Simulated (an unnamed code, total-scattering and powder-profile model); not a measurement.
# Local structure from G(r)

The sample is crystalline MgNiAg. G(r) = 4πr[ρ(r) − ρ₀] is calculated in real space: each pair gives a Gaussian of variance (Ui + Uj)(1 − δ₂/r² + Qbroad²r²) and weight bi bj/⟨b⟩², damped by exp(−(Qdamp r)²/2) and cut at Qmax. Settings: neutron weights, Uiso Ag 0.0029, Ni 0.0034, Mg 0.004 Å², Qmax 35 Å⁻¹, Qdamp 0.02 Å⁻¹, Qbroad 0.02 Å⁻¹, δ₂ 0 Å², r up to 15.0 Å.

```text
 0.90  -0.71   1.00  -0.80   1.10  -0.88   1.20  -0.95
 1.30  -1.04   1.40  -1.10   1.50  -1.21   1.60  -1.26
 1.70  -1.36   1.80  -1.42   1.90  -1.51   2.00  -1.60
 2.10  -1.65   2.20  -1.77   2.30  -1.78   2.40  -1.67
 2.50   0.14   2.60   2.96   2.70   4.56   2.80   7.42
 2.90  10.93   3.00   3.63   3.10  -1.81   3.20  -2.53
 3.30  -2.59   3.40  -2.73   3.50  -2.75   3.60  -2.88
 3.70  -2.67   3.80  -1.26   3.90   1.38   4.00   1.34
 4.10  -0.85   4.20  -2.45   4.30  -3.16   4.40  -2.51
 4.50  -2.23   4.60  -1.80   4.70   0.35   4.80   4.38
 4.90   9.16   5.00   8.46   5.10   1.54   5.20  -3.05
 5.30  -3.03   5.40  -2.69   5.50  -1.69   5.60  -1.31
 5.70   0.15   5.80   1.14   5.90  -2.24   6.00  -2.93
 6.10  -1.86   6.20   0.94   6.30   4.88   6.40   5.35
 6.50   0.81   6.60  -3.15   6.70  -4.98   6.80  -5.12
 6.90  -3.71   7.00  -0.44   7.10   4.14   7.20   2.79
 7.30  -1.86   7.40  -0.70   7.50   4.37   7.60   9.54
 7.70   4.80   7.80  -3.15   7.90  -4.48   8.00  -3.77
 8.10  -2.63   8.20   1.06   8.30   0.23   8.40  -2.48
 8.50  -0.25   8.60   4.54   8.70   7.60   8.80   1.48
 8.90  -4.22   9.00  -3.04   9.10  -0.17   9.20  -2.54
 9.30  -4.16   9.40  -2.93   9.50   0.78   9.60   0.54
 9.70  -1.96   9.80  -1.79   9.90   0.45  10.00   7.42
10.10   6.93  10.20  -0.62  10.30   1.69  10.40   6.29
10.50   1.47  10.60  -4.56  10.70  -5.55  10.80  -1.57
10.90  -0.01  11.00  -0.80  11.10   1.73  11.20   1.28
11.30  -3.07  11.40  -5.01  11.50  -3.89  11.60  -3.40
11.70  -3.37  11.80   1.87
```
(pairs of r in Å and G in Å⁻²)

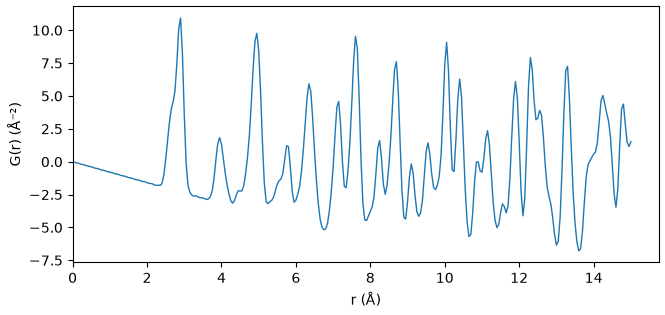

**Question.** Assign the peaks at low r and give the coordination.

| maximum (Å) | G (Å⁻²) | heaviest pairs near it |
| --- | --- | --- |
| 2.89 | 11.0 | Ni–Ni 2.893 Å, 6 per Ni on average; Ag–Ni 2.727 Å, 3 per Ag on average; Ni–Mg 2.597 Å, 3 per Ni on average |
| 3.95 | 1.8 | Ag–Ni 3.975 Å, 3 per Ag on average; Ni–Mg 3.888 Å, 3 per Ni on average |

Weights bi bj/⟨b⟩² an atom pair: Ag–Ag 0.68, Ag–Ni 1.18, Ag–Mg 0.61, Ni–Ni 2.05, Ni–Mg 1.07, Mg–Mg 0.56.

Some elements scatter nearly alike (Ag and Mg), so their split among the neighbours comes from the model, not from G(r).

Below the shortest distance G follows −4πρ₀r with ρ₀ = 0.0633 Å⁻³, a slope of -0.796 Å⁻³. The cut at Qmax adds ripples of period 2π/Qmax = 0.18 Å.

The structure:

Space group P3m1 (no. 156), a = 2.8931 Å, c = 6.5367 Å.

| site | atom | x | y | z |
| --- | --- | --- | --- | --- |
| 1b | Ag | 1/3 | 2/3 | 0.9856 |
| 1c | Ni | 2/3 | 1/3 | 0.6560 |
| 1a | Mg | 0 | 0 | 0.3517 |

A made-up structure: cell and coordinates come from a PBE relaxation of a made-up starting structure.

The run (unnamed code, cell relaxation, PBE, spin-polarised, MgNiAg, 3 atoms, k-mesh 10×10×4, cutoff 420 eV) took 32 s on 4 threads of Arm Neoverse V1, shared host.

[Logs are printed without paths, hosts, clocks, repeated set-up lines and the standing remarks that a program may print on its own settings, such as how far it seeks lower states.]

[A formula made up here can match a known compound.]
